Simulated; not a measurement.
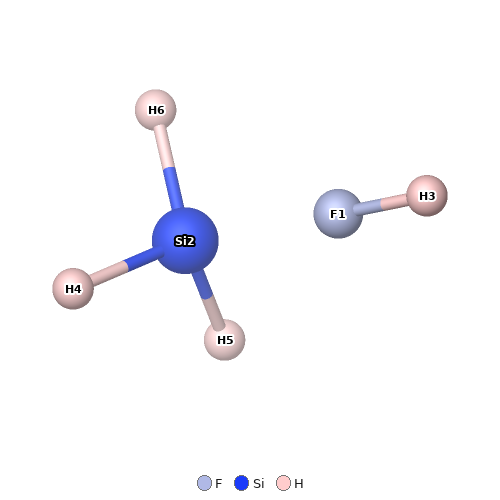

The system is the reacting system FH₄Si (fragments FH₃Si + H where the first distance is long, FH + H₃Si where the second is long), spin multiplicity 2; the picture shows the reference structure. 
- First axis: distance F1–H3 (bond that forms). Second axis: distance F1–Si2 (bond that breaks).
- Relaxed at each point: all other coordinates.
- Grid: 13 × 13 points.
- Points are written as (first, second).
- All energies are given in eV relative to the lowest grid point.
- Energies and slopes of some neighbouring points disagree (a jump in structure or state, or too coarse a mesh).
- Method: UKS r2SCAN-D4/def2-SVP.

Its coordinates:

```
atom    x (Å)    y (Å)    z (Å)
   F  -1.0308  -0.1871  -0.8471
  Si   0.4841   0.0940   0.3883
   H  -1.9153  -0.3669  -1.5441
   H   0.5703   1.5517   0.6721
   H   1.7115  -0.4061  -0.2871
   H   0.1802  -0.6856   1.6179
```

Range: distance F1–H3 (bond that forms) from 0.819 to 2.619 Å; distance F1–Si2 (bond that breaks) from 1.539 to 2.739 Å.

Predict the map.

The lowest grid point is at (2.619 Å, 1.593 Å). It lies in a valley that leaves the map towards separated partners. Some other grid points that lie below all their computed neighbours, which need not make them true minima: (2.252 Å, 2.494 Å) (2.70 eV higher). The energy also falls towards the edge at (0.900 Å, 2.739 Å) (0.36 eV above the lowest), where a further well may lie outside the range. The highest grid point, (0.819 Å, 1.539 Å), lies 4.09 eV above the lowest.

```
second ↓, first →  0.819  0.900  1.011  1.137  1.275  1.422  1.576  1.737  1.903  2.075  2.252  2.433  2.619
            2.739   0.78   0.36   0.48   1.05   1.68   2.25   2.67   2.91   3.05   3.16   3.25   3.34   3.50
            2.615   0.82   0.39   0.51   1.06   1.65   2.16   2.52   2.73   2.86   2.96   3.10   3.12   3.15
            2.494   0.88   0.44   0.56   1.08   1.62   2.06   2.35   2.51   2.62   2.72   2.70   2.72   2.74
            2.377   0.96   0.52   0.62   1.26   1.91   2.33   2.61   2.78   2.88   2.93   2.96   2.98   2.99
            2.262   1.07   0.62   0.71   1.41   1.82   2.11   2.29   2.39   2.43   2.45   2.47   2.48   2.49
            2.151   1.21   0.76   0.83   1.43   1.69   1.85   1.93   1.95   1.96   1.95   1.96   1.96   1.97
            2.044   1.40   0.93   1.04   1.45   1.54   1.57   1.54   1.50   1.47   1.45   1.44   1.44   1.45
            1.941   1.64   1.16   1.53   1.46   1.38   1.27   1.15   1.07   1.01   0.97   0.95   0.95   0.95
            1.843   1.96   1.47   1.49   1.48   1.23   1.00   0.81   0.68   0.60   0.55   0.53   0.52   0.52
            1.751   2.38   1.86   1.78   1.52   1.13   0.80   0.55   0.39   0.29   0.23   0.20   0.19   0.18
            1.667   2.89   2.34   2.21   1.64   1.13   0.72   0.43   0.25   0.13   0.06   0.03   0.01   0.00
            1.593   3.51   2.92   2.55   1.86   1.26   0.80   0.48   0.27   0.14   0.07   0.03   0.01   0.00
            1.539   4.09   3.39   2.90   2.13   1.48   0.98   0.64   0.42   0.29   0.21   0.16   0.14   0.13
```

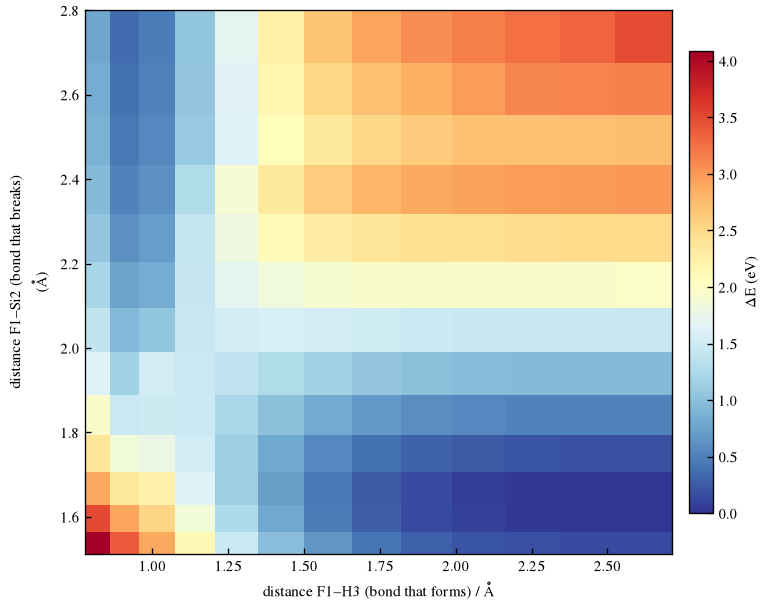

Drawn: one coloured cell a grid point.

The whole map (169 points run) took 21 min on 1 thread of Intel(R) Xeon(R) 6975P-C (Granite Rapids), on a shared host.
